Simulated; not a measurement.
# States layer by layer in Ga₂SSe bilayer

The density of states of Ga₂SSe bilayer, projected onto the atoms of each layer (r²SCAN-D4, 18 × 18 k-points in the plane). Symbols along the top name the layers, the dashed line is the valence edge. The brightest or darkest 1 % of values share one colour.

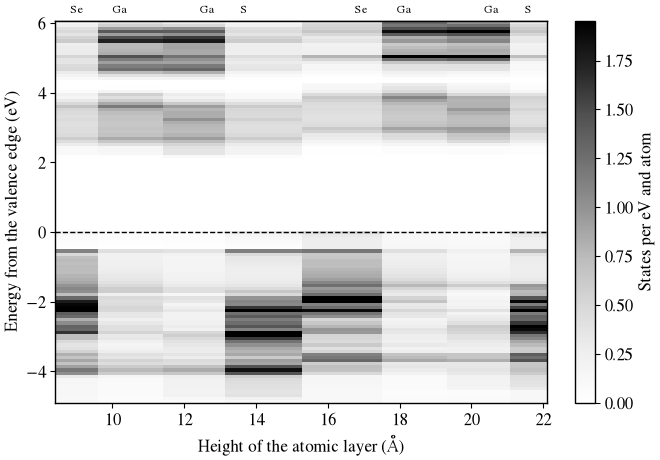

On this mesh of k-points the gap is 2.14 eV, and no layer has states in it. In the top 1 eV of the valence band the Se layer at 16.9 Å has the most states per atom (0.55 per eV), in the lowest 1 eV of the conduction band the Ga layer at 12.6 Å (0.59). Whether such a sheet can be made isn't tested here.

Unless a measurement is named, the values are calculated.

Run time: 53 s on 4 threads of AMD EPYC 9R14 (Zen 4), shared host (SCF, bands and DOS, r2SCAN-D4, Ga2SeS, 8 atoms, k-mesh 18×18×1, cutoff 500 eV).
